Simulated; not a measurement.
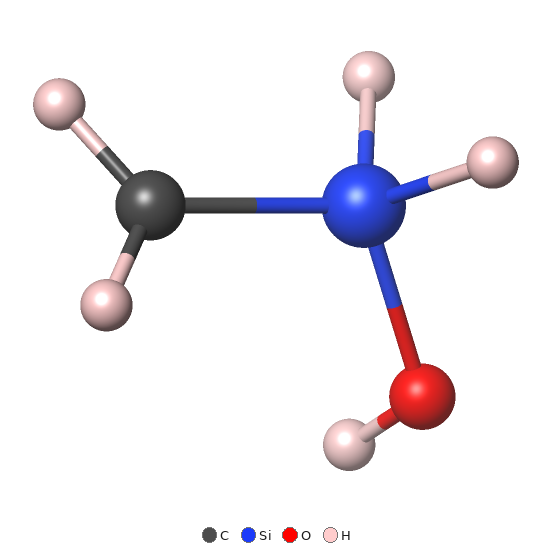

Ball-and-stick drawing of a structure.

Charge 0, doublet. Computed geometry: PBE-D4/def2-SVP optimisation. No frequency run is at hand to confirm it as a minimum.

Give the formula.

Answer. CH5OSi, 8 atoms: 1 carbon, 5 hydrogen, 1 oxygen and 1 silicon.

Does it have rings?

Answer. It has no ring.

What is its SMILES?

Answer. [CH2][SiH2]O

Give the symmetry (Schoenflies symbol).

Answer. C1.

How many bonds of each kind are drawn?

Answer. 2 C–H, 2 Si–H, 1 C–Si, 1 O–Si, 1 O–H.

Timing: the calculation behind this (8 atoms in its input) took 23 s (wall time) on 4 threads (processor not recorded). The program was a development build.
